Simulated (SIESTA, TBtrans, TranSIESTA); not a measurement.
# Green-function transport: Bi chain with one bond drawn out by 0.3 Å, first of a series, part 4 of 5

How does the conductance change along a series of junctions, the first being Bi chain with one bond drawn out by 0.3 Å? The current runs along the third cell vector; the first and last atoms are layers of the leads.

SIESTA 5.4.2, TranSIESTA 5.4.2 and TBtrans 5.4.2; PBE, numerical atomic orbitals (SZP), PseudoDojo norm-conserving files converted to PSML; Green functions with half-infinite leads (the session's first sound run).

So far, transmission at the Fermi level: step 4 (transmission at zero bias, case stretch 0.3 Å) 2.73; step 8 (another cell, case stretch 0.7 Å) 1.82; step 10 (another cell, case stretch 0.7 Å, bias 0.5 V) 1.77; step 13 (another cell, case stretch 1.2 Å, bias 0.5 V) 0.773; step 14 (another cell, case stretch 1.8 Å) 0.217.

## (15) Self-consistent junction under bias, case stretch 1.8 Å, bias 0.5 V

This step: PBE, numerical atomic orbitals (SZP), PseudoDojo norm-conserving files converted to PSML; open system by non-equilibrium Green functions (TranSIESTA 5.4.2).

At this level the bias starts from its own zero-bias density: 0.5 V.

Input file DEV.fdf:

```
SystemLabel DEV
NumberOfAtoms 10
NumberOfSpecies 1
%block ChemicalSpeciesLabel
  1 83 Bi
%endblock ChemicalSpeciesLabel
LatticeConstant 1.0 Ang
%block LatticeVectors
  9.000000 0.000000 0.000000
  0.000000 9.000000 0.000000
  0.000000 0.000000 30.800000
%endblock LatticeVectors
AtomicCoordinatesFormat Ang
%block AtomicCoordinatesAndAtomicSpecies
  4.500000 4.500000 1.450000 1
  4.500000 4.500000 4.350000 1
  4.500000 4.500000 7.250000 1
  4.500000 4.500000 10.150000 1
  4.500000 4.500000 13.050000 1
  4.500000 4.500000 17.750000 1
  4.500000 4.500000 20.650000 1
  4.500000 4.500000 23.550000 1
  4.500000 4.500000 26.450000 1
  4.500000 4.500000 29.350000 1
%endblock AtomicCoordinatesAndAtomicSpecies
XC.Functional GGA
XC.Authors PBE
PAO.BasisSize SZP
PAO.EnergyShift 0.01 Ry
PAO.SplitNorm 0.15
Mesh.Cutoff 250 Ry
ElectronicTemperature 300 K
Spin non-polarized
MaxSCFIterations 120
SCF.MustConverge true
SCF.DM.Tolerance 0.002
SCF.H.Tolerance 0.03 eV
TS.SCF.DM.Tolerance 0.0001
TS.SCF.H.Tolerance 3.675e-04 Ry
SCF.Mixer.Method Pulay
SCF.Mixer.Weight 0.1
SCF.Mixer.History 4
WriteMullikenPop 1
%block kgrid.MonkhorstPack
  1 0 0 0.0
  0 1 0 0.0
  0 0 5 0.0
%endblock kgrid.MonkhorstPack
%block TS.Elecs
  Left
  Right
%endblock TS.Elecs
%block TS.Elec.Left
  HS ELEC.TSHS
  chemical-potential Left
  semi-inf-direction -A3
  electrode-position 1
  bulk true
  Eta 0.0001 eV
  Out-of-core true
  tbt.Out-of-core false
%endblock TS.Elec.Left
%block TS.Elec.Right
  HS ELEC.TSHS
  chemical-potential Right
  semi-inf-direction +A3
  electrode-position end -1
  bulk true
  Eta 0.0001 eV
  Out-of-core true
  tbt.Out-of-core false
%endblock TS.Elec.Right
%block TS.ChemPots
  Left
  Right
%endblock TS.ChemPots
%block TS.ChemPot.Left
  mu V/2
  contour.eq
    begin
      C-Left
      T-Left
    end
%endblock TS.ChemPot.Left
%block TS.Contour.C-Left
  part circle
  from -50.0 eV + V/2 to -10 kT + V/2
  points 25
  method g-legendre
%endblock TS.Contour.C-Left
%block TS.Contour.T-Left
  part tail
  from prev to inf
  points 10
  method g-fermi
%endblock TS.Contour.T-Left
%block TS.ChemPot.Right
  mu -V/2
  contour.eq
    begin
      C-Right
      T-Right
    end
%endblock TS.ChemPot.Right
%block TS.Contour.C-Right
  part circle
  from -50.0 eV - V/2 to -10 kT - V/2
  points 25
  method g-legendre
%endblock TS.Contour.C-Right
%block TS.Contour.T-Right
  part tail
  from prev to inf
  points 10
  method g-fermi
%endblock TS.Contour.T-Right
TS.Elecs.Neglect.Principal true
TS.Contours.Eq.Pole 2.5 eV
%block TS.Contours.nEq
  neq
%endblock TS.Contours.nEq
%block TS.Contour.nEq.neq
  part line
  from -|V|/2 - 5 kT to |V|/2 + 5 kT
  delta 0.02 eV
  method mid-rule
%endblock TS.Contour.nEq.neq
SaveElectrostaticPotential true
DM.UseSaveDM true
SolutionMethod transiesta
TS.Voltage 0.5 eV
TS.SCF.dQ.Converge false
TS.Contours.nEq.Eta 0.005 eV
```

Run with:

```console
> OMP_NUM_THREADS=1 mpirun -n 2 siesta DEV.fdf > s3.scf0.5.out
```

Output:

```text
[...]
initatomlists: Number of atoms, orbitals, and projectors:     10   140   180
siesta: k-grid: Number of k-points = 3
ts: Voltage                                         =    0.5000 Volts
Attempting to read DM, EDM from TSDE file... Succeeded...
InitMesh: MESH = 90 x 90 x 300 = 2430000
[...]
iscf     Eharris(eV)        E_KS(eV)     FreeEng(eV)     dDmax    Ef(eV) dHmax(eV)
[...]
ts-scf:    7   -26189.037548   -26189.032253   -26189.032253  0.000541 -4.189684  0.012469
ts-q:    59.256    44.265     0.731    44.265     0.723  0.381E-02
[...]
ts-q:    59.256    44.265     0.731    44.265     0.723  0.365E-02
ts-scf:   10   -26189.027269   -26189.027333   -26189.027333  0.000024 -4.189684  0.000547
[...]
SCF Convergence by DM+H criterion
max |DM_out - DM_in|         :     0.0000235694
max |H_out - H_in|      (eV) :     0.0005466252
     Q(TS) - Q(dev)          :     0.0036510649
SCF cycle converged after 10 iterations
Total charge                  [Q]  :    150.00365
Excess charge                [dQ]  :  3.65106E-03
siesta:         Total =  -22300.310896
siesta:         Fermi =      -4.189684
dhscf: Vacuum level (max, mean) =    0.305507   -0.058213 eV
Job completed
```

The job ended after 41 s (2 MPI ranks of Intel Xeon Platinum 8259CL at 2.50GHz (Skylake/Cascade Lake), shared host; peak memory 0.67 GiB).

The open region is not held to a fixed charge; it ends 0.0037 electron over neutrality, which is small.

## (16) Transmission and current under bias, case stretch 1.8 Å, bias 0.5 V

This step: PBE, numerical atomic orbitals (SZP), PseudoDojo norm-conserving files converted to PSML; open system by non-equilibrium Green functions (TBtrans 5.4.2).

Input file TBT.fdf:

```
TS.Voltage 0.5 eV
%block TBT.k
  1 0 0 0.0
  0 1 0 0.0
  0 0 1 0.0
%endblock TBT.k
%block TBT.Contour.line
  from -2.0125 eV to 2.0125 eV
  delta 0.025 eV
  method mid-rule
%endblock TBT.Contour.line
TBT.T.Bulk true
TBT.DOS.Gf true
TBT.T.Eig 3
TBT.Elecs.Eta 0.0001 eV
TBT.DOS.A true
TBT.Current.Orb true
%include DEV.fdf
```

Run with:

```console
> OMP_NUM_THREADS=1 mpirun -n 2 tbtrans TBT.fdf > s3.tbt0.5.out
```

Output:

```text
[set-up: chosen lines alone; mixer, timer, moment and ruler lines and repeats of a warning are left out throughout]
                           *  WELCOME TO TBtrans  *
reinit: Reading from file TBT.fdf
reinit: System Label: DEV
tbt: Number of transport k-points = 1
tbt: Electronic temperature (reference)             =  300.0000 K
tbt: Voltage                                        =    0.5000 Volts
tbt:           >> Electrodes <<
tbt: >> Left
tbt:   Chemical shift                               =    0.250000 eV
tbt:   Electronic temperature                       =  300.000000 K
[...]
tbt:   Chemical shift                               =   -0.250000 eV
tbt:   Electronic temperature                       =  300.000000 K
tbt:   Electrode self-energy imaginary Eta          =  0.1000E-03 eV
ts:              >> TBtrans contour <<
 Left principal cell is perfect!
 Right principal cell is perfect!
Region (4): [A]-device
  [ 4 -- 7 ]
  [ 1 -- 3 ]
  [ 4 -- 5 ]
  [ 8 -- 10 ]
  [ 6 -- 7 ]
Region (3): [TRI] device region
tbt: [memory] sum of electrode and sparse: 426.508 kB
tbt: Estimated file size of DEV.TBT.nc: 1.573 MB
[...]
Currents (ensure entire Fermi function window):
Left -> Right, V [V] / I [A]: 0.500000     V / 0.411918E-05 A
Left -> Right, V [V] / P [W]: 0.500000     V / -.988578E-06 W
```

Elapsed: 2.7 s, on 2 MPI ranks; peak memory 0.21 GiB.

The current is 8.24 μA for both spins, so I/V is 0.213 G0. TBtrans prints one spin, half of that. By hand: Landauer's sum over the window from -0.25 to 0.25 eV: T at five even points is 0.189, 0.201, 0.213, 0.225, 0.235, Simpson's rule gives a mean of 0.213, and I ≈ 77.48 µS × 0.213 × 0.5 V = 8.24 μA, with sharp Fermi edges.

## (17) Transmission at zero bias, case stretch 2.5 Å

Changed here: stretch 2.5 Å. The self-consistent run for this step, of the same form as before, is left out; it ended after 17 cycles with 0.0066 electron out of balance.

TBT.fdf, as its differences from that of step 16:

```diff
@@ -1,2 +1,2 @@
-TS.Voltage 0.5 eV
+TS.Voltage 0 eV
 %block TBT.k
```

Run with:

```console
> OMP_NUM_THREADS=1 mpirun -n 2 tbtrans TBT.fdf > s4.tbt0.out
```

Output:

```text
[set-up: chosen lines alone; mixer, timer, moment and ruler lines and repeats of a warning are left out throughout]
                           *  WELCOME TO TBtrans  *
reinit: Reading from file TBT.fdf
reinit: System Label: DEV
tbt: Number of transport k-points = 1
tbt: Electronic temperature (reference)             =  300.0000 K
tbt: No applied bias
tbt:           >> Electrodes <<
tbt: >> Left
tbt:   Chemical shift                               =    0.000000 eV
tbt:   Electronic temperature                       =  300.000000 K
[...]
tbt:   Chemical shift                               =    0.000000 eV
tbt:   Electronic temperature                       =  300.000000 K
tbt:   Electrode self-energy imaginary Eta          =  0.1000E-03 eV
ts:              >> TBtrans contour <<
 Left principal cell is perfect!
 Right principal cell is perfect!
Region (4): [A]-device
  [ 4 -- 7 ]
  [ 1 -- 3 ]
  [ 4 -- 5 ]
  [ 8 -- 10 ]
  [ 6 -- 7 ]
Region (4): [TRI] device region
tbt: [memory] sum of electrode and sparse: 403.758 kB
tbt: Estimated file size of DEV.TBT.nc: 1.296 MB
[...]
Currents (ensure entire Fermi function window):
Left -> Right, V [V] / I [A]:  0.00000     V /  0.00000     A
Left -> Right, V [V] / P [W]:  0.00000     V /  0.00000     W
```

It took 2.7 s on 2 MPI ranks; peak memory 0.21 GiB.

The conductance is 0.0339 G0, 0.012 times that of the case stretch 0.3 Å. The largest eigenchannels at the Fermi level pass 0.028, 0.0028 and 0.0028. The thermopower is negative, since T(E) rises through the Fermi level.

## (18) Self-consistent junction under bias, case stretch 2.5 Å, bias 0.5 V

This step: PBE, numerical atomic orbitals (SZP), PseudoDojo norm-conserving files converted to PSML; open system by non-equilibrium Green functions (TranSIESTA 5.4.2).

At this level the bias starts from its own zero-bias density: 0.5 V.

DEV.fdf, as its differences from that of step 15:

```diff
@@ -10,3 +10,3 @@
   0.000000 9.000000 0.000000
-  0.000000 0.000000 30.800000
+  0.000000 0.000000 31.500000
 %endblock LatticeVectors
@@ -19,7 +19,7 @@
   4.500000 4.500000 13.050000 1
-  4.500000 4.500000 17.750000 1
-  4.500000 4.500000 20.650000 1
-  4.500000 4.500000 23.550000 1
-  4.500000 4.500000 26.450000 1
-  4.500000 4.500000 29.350000 1
+  4.500000 4.500000 18.450000 1
+  4.500000 4.500000 21.350000 1
+  4.500000 4.500000 24.250000 1
+  4.500000 4.500000 27.150000 1
+  4.500000 4.500000 30.050000 1
 %endblock AtomicCoordinatesAndAtomicSpecies
```

Run with:

```console
> OMP_NUM_THREADS=1 mpirun -n 2 siesta DEV.fdf > s4.scf0.5.out
```

Output:

```text
[...]
initatomlists: Number of atoms, orbitals, and projectors:     10   140   180
siesta: k-grid: Number of k-points = 3
ts: Voltage                                         =    0.5000 Volts
Attempting to read DM, EDM from TSDE file... Succeeded...
InitMesh: MESH = 90 x 90 x 300 = 2430000
[...]
iscf     Eharris(eV)        E_KS(eV)     FreeEng(eV)     dDmax    Ef(eV) dHmax(eV)
[...]
ts-scf:    6   -26189.176594   -26189.138038   -26189.138038  0.001471 -4.185517  0.013943
ts-q:    59.258    44.269     0.728    44.269     0.723  0.772E-02
[...]
ts-q:    59.257    44.269     0.728    44.269     0.723  0.696E-02
ts-scf:    9   -26189.140688   -26189.142015   -26189.142015  0.000090 -4.185517  0.002792
[...]
SCF Convergence by DM+H criterion
max |DM_out - DM_in|         :     0.0000896460
max |H_out - H_in|      (eV) :     0.0027918240
     Q(TS) - Q(dev)          :     0.0069578588
SCF cycle converged after 9 iterations
Total charge                  [Q]  :    150.00696
Excess charge                [dQ]  :  6.95786E-03
siesta:         Total =  -22300.250303
siesta:         Fermi =      -4.185517
dhscf: Vacuum level (max, mean) =    0.305056   -0.085493 eV
Job completed
```

It took 34 s on 2 MPI ranks; peak memory 0.67 GiB.

The open region is not held to a fixed charge; it ends 0.0070 electron over neutrality, which is small.

## (19) Transmission and current under bias, case stretch 2.5 Å, bias 0.5 V

This step: PBE, numerical atomic orbitals (SZP), PseudoDojo norm-conserving files converted to PSML; open system by non-equilibrium Green functions (TBtrans 5.4.2).

TBT.fdf, as its differences from that of step 17:

```diff
@@ -1,2 +1,2 @@
-TS.Voltage 0 eV
+TS.Voltage 0.5 eV
 %block TBT.k
```

Run with:

```console
> OMP_NUM_THREADS=1 mpirun -n 2 tbtrans TBT.fdf > s4.tbt0.5.out
```

Output:

```text
[set-up: chosen lines alone; mixer, timer, moment and ruler lines and repeats of a warning are left out throughout]
                           *  WELCOME TO TBtrans  *
reinit: Reading from file TBT.fdf
reinit: System Label: DEV
tbt: Number of transport k-points = 1
tbt: Electronic temperature (reference)             =  300.0000 K
tbt: Voltage                                        =    0.5000 Volts
tbt:           >> Electrodes <<
tbt: >> Left
tbt:   Chemical shift                               =    0.250000 eV
tbt:   Electronic temperature                       =  300.000000 K
[...]
tbt:   Chemical shift                               =   -0.250000 eV
tbt:   Electronic temperature                       =  300.000000 K
tbt:   Electrode self-energy imaginary Eta          =  0.1000E-03 eV
ts:              >> TBtrans contour <<
 Left principal cell is perfect!
 Right principal cell is perfect!
Region (4): [A]-device
  [ 4 -- 7 ]
  [ 1 -- 3 ]
  [ 4 -- 5 ]
  [ 8 -- 10 ]
  [ 6 -- 7 ]
Region (4): [TRI] device region
tbt: [memory] sum of electrode and sparse: 403.758 kB
tbt: Estimated file size of DEV.TBT.nc: 1.296 MB
[...]
Currents (ensure entire Fermi function window):
Left -> Right, V [V] / I [A]: 0.500000     V / 0.648997E-06 A
Left -> Right, V [V] / P [W]: 0.500000     V / -.153805E-06 W
```

The job ended after 2.5 s (2 MPI ranks; peak memory 0.21 GiB).

The current is 1.30 μA for both spins, so I/V is 0.0335 G0. TBtrans prints one spin, half of that. By hand: Landauer's sum over the window from -0.25 to 0.25 eV: T at five even points is 0.0288, 0.0311, 0.0335, 0.0359, 0.0382, Simpson's rule gives a mean of 0.0335, and I ≈ 77.48 µS × 0.0335 × 0.5 V = 1.30 μA, with sharp Fermi edges.

## (20) Transmission at zero bias, box 9 × 9 × 32.2 Å, case stretch 3.2 Å

Changed here: stretch 3.2 Å. The self-consistent run for this step, of the same form as before, is left out; it ended after 16 cycles with 0.0076 electron out of balance.

TBT.fdf, as its differences from that of step 19:

```diff
@@ -1,2 +1,2 @@
-TS.Voltage 0.5 eV
+TS.Voltage 0 eV
 %block TBT.k
```

Run with:

```console
> OMP_NUM_THREADS=1 mpirun -n 2 tbtrans TBT.fdf > s5.tbt0.out
```

Output:

```text
[set-up: chosen lines alone; mixer, timer, moment and ruler lines and repeats of a warning are left out throughout]
                           *  WELCOME TO TBtrans  *
reinit: Reading from file TBT.fdf
reinit: System Label: DEV
tbt: Number of transport k-points = 1
tbt: Electronic temperature (reference)             =  300.0000 K
tbt: No applied bias
tbt:           >> Electrodes <<
tbt: >> Left
tbt:   Chemical shift                               =    0.000000 eV
tbt:   Electronic temperature                       =  300.000000 K
[...]
tbt:   Chemical shift                               =    0.000000 eV
tbt:   Electronic temperature                       =  300.000000 K
tbt:   Electrode self-energy imaginary Eta          =  0.1000E-03 eV
ts:              >> TBtrans contour <<
 Left principal cell is perfect!
 Right principal cell is perfect!
Region (4): [A]-device
  [ 4 -- 7 ]
  [ 1 -- 3 ]
  [ 4 -- 5 ]
  [ 8 -- 10 ]
  [ 6 -- 7 ]
Region (4): [TRI] device region
tbt: [memory] sum of electrode and sparse: 395.531 kB
tbt: Estimated file size of DEV.TBT.nc: 1.196 MB
[...]
Currents (ensure entire Fermi function window):
Left -> Right, V [V] / I [A]:  0.00000     V /  0.00000     A
Left -> Right, V [V] / P [W]:  0.00000     V /  0.00000     W
```

Wall time 2.6 s (2 MPI ranks); peak memory 0.22 GiB.

The conductance is 0.00312 G0, 0.0011 times that of the case stretch 0.3 Å. The largest eigenchannels at the Fermi level pass 0.0029, 1.0e-4 and 1.0e-4. The thermopower is negative, since T(E) rises through the Fermi level.

## (21) The series together

Results by setting:

| case | conductance (G₀) | thermopower (μV/K) |
| --- | --- | --- |
| stretch 0.3 Å | 2.733 | -0.3129 |
| stretch 0.7 Å | 1.822 | -1.189 |
| stretch 1.2 Å | 0.7963 | -2.115 |
| stretch 1.8 Å | 0.2173 | -3.099 |
| stretch 2.5 Å | 0.03392 | -4.119 |
| stretch 3.2 Å | 0.003124 | -4.948 |

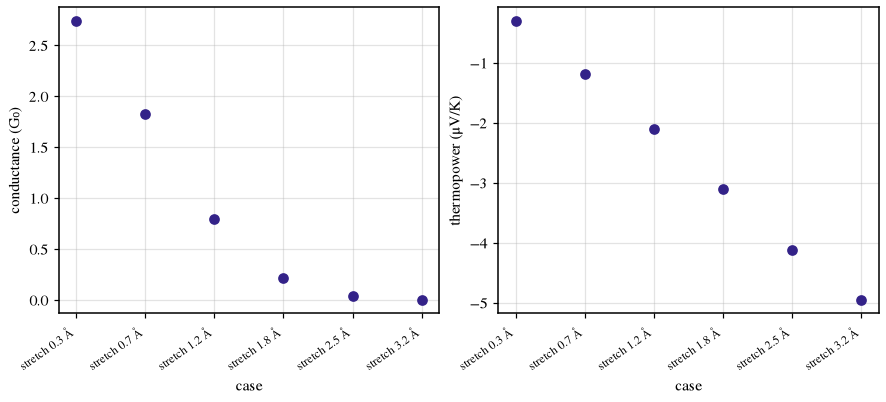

The series as plots.

The runs together. Transmission against energy, zero at the Fermi level:

| energy (eV) | stretch 0.3 Å | stretch 0.7 Å | stretch 1.2 Å | stretch 1.8 Å | stretch 2.5 Å | stretch 3.2 Å |
| --- | --- | --- | --- | --- | --- | --- |
| -2.000 | 0.936 | 0.653 | 0.273 | 0.0629 | 0.00794 | 5.7e-4 |
| -1.500 | 0.947 | 0.702 | 0.328 | 0.0841 | 0.0117 | 9.3e-4 |
| -1.000 | 2.30 | 1.17 | 0.467 | 0.119 | 0.0170 | 0.00144 |
| -0.500 | 2.62 | 1.57 | 0.640 | 0.166 | 0.0246 | 0.00217 |
| 0.000 | 2.73 | 1.82 | 0.797 | 0.217 | 0.0339 | 0.00312 |
| 0.400 | 2.76 | 1.88 | 0.854 | 0.247 | 0.0412 | 0.00401 |
| 0.425 | 2.76 | 1.88 | 0.855 | 0.249 | 0.0417 | 0.00407 |
| 0.500 | 2.76 | 1.88 | 0.857 | 0.252 | 0.0429 | 0.00424 |
| 1.000 | 2.71 | 1.78 | 0.827 | 0.266 | 0.0504 | 0.00545 |
| 1.100 | 2.69 | 1.74 | 0.812 | 0.267 | 0.0517 | 0.00570 |
| 1.500 | 2.51 | 1.46 | 0.708 | 0.258 | 0.0558 | 0.00668 |
| 2.000 | 0.967 | 0.815 | 0.534 | 0.238 | 0.0596 | 0.00790 |

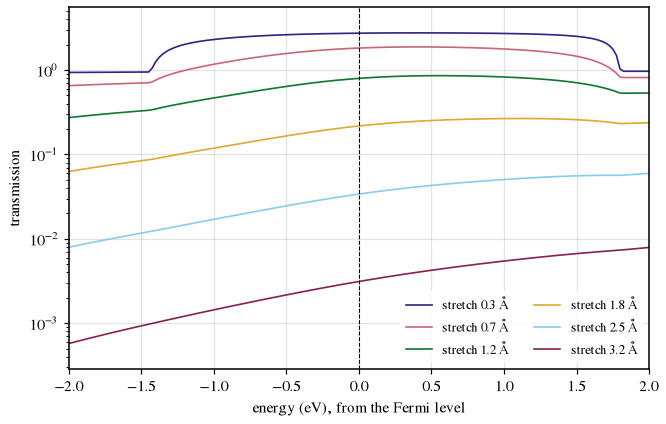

Transmission, plotted against energy.

(Part 4 of 5 ends here.)

[Logs are printed without paths, hosts, clocks, repeated set-up lines and the standing remarks that a program may print on its own settings, such as how far it seeks lower states.]

[Hosts, paths, dates, database ids (printed as entryN), source tags and the programs' standing remarks are cut or masked in the printed files.]

[The hand estimate by Mott's formula is printed only where it lies within 25 % of the full integral.]
